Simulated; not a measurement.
Ga$_{2}$As$_{2}$N: geometry relaxation

System: Ga$_{2}$As$_{2}$N (slab, 10 atoms in the cell).
Method: DFT PBE+D3(BJ), scalar-relativistic, plane waves, PAW, PAW set soft_1.

The input holds or restrains some coordinates. Forces given for the steps count only the free coordinates.

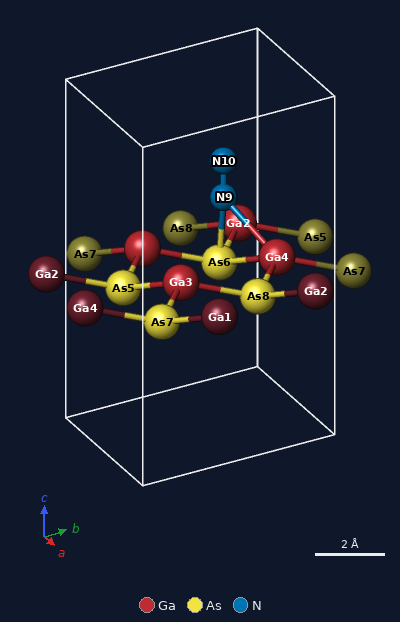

The starting structure (ball-and-stick view of the cell of the calculation, with the vacuum cut short, seen slightly off an axis; neighbours outside the cell are drawn fainter; atoms are numbered from 1 in the order of the input). An atom can appear more than once, as a periodic image.

**What the run reported**

| quantity | value |
| --- | --- |
| outcome | refused by the program |
| hardware | 2 threads of Arm Neoverse V1, 24 GiB of memory available, shared host |

The program refused the input: “invalid value for `relax.constraints`: `sites: []` names no atom of the resolved cell”

**Input file**
```yaml
crystal:
  lattice:
    - [8.0483015689, 0.0, 0.0]
    - [-4.0241507844, 6.9700336159, 0.0]
    - [0.0, 0.0, 17.1876032101]
  atoms:
    - { symbol: Ga, position: [0.1666666667, 0.3333333333, 0.2669134931] }
    - { symbol: Ga, position: [0.1666666667, 0.8333333333, 0.2669134931] }
    - { symbol: Ga, position: [0.6666666667, 0.3333333333, 0.2669134931] }
    - { symbol: Ga, position: [0.6666666667, 0.8333333333, 0.2669134931] }
    - { symbol: As, position: [0.3333333333, 0.1666666667, 0.2327258752] }
    - { symbol: As, position: [0.3333333333, 0.6666666667, 0.2327258752] }
    - { symbol: As, position: [0.8333333333, 0.1666666667, 0.2327258752] }
    - { symbol: As, position: [0.8333333333, 0.6666666667, 0.2327258752] }
    - { symbol: "N", position: [0.3888888889, 0.6666666667, 0.3530220669] }
    - { symbol: "N", position: [0.3888888889, 0.6666666667, 0.4170216826] }
basis:
  ecutwfc: 420
kpoints:
  mp_grid: { grid: [6, 6, 1] }
hamiltonian:
  xc: pbe
  pseudopotentials: { kind: paw, paw: { folder: soft_1 } }
  dispersion: d3bj
scf:
  occupations: { method: gaussian, width: 0.05 }
output:
  forces: true
  eigenvalues: true
relax:
  adjacent_minimum: "off"
  f_tol: 0.025
  max_steps: 30
  constraints: [{ sites: [] }, { sites: [8, 9], fix: xy }]
efield:
  axis: 3
  dipole_correction: true
  ramp_width: 0.04
```

Launched with:
```bash
dft run input.yaml --threads 2 --pin off --max-ram 6144MiB --backend cpu --events-out ev --progress --plain --runs-dir out
```

**What the program printed**
```
Error: invalid value for `relax.constraints`: `sites: []` names no atom of the resolved cell
```

Cost: the PBE+D3(BJ) relaxation behind this (10 atoms in its input) lasted 0.06 s of wall time on 2 threads of Arm Neoverse V1. The machine was shared, and the program was a development build.
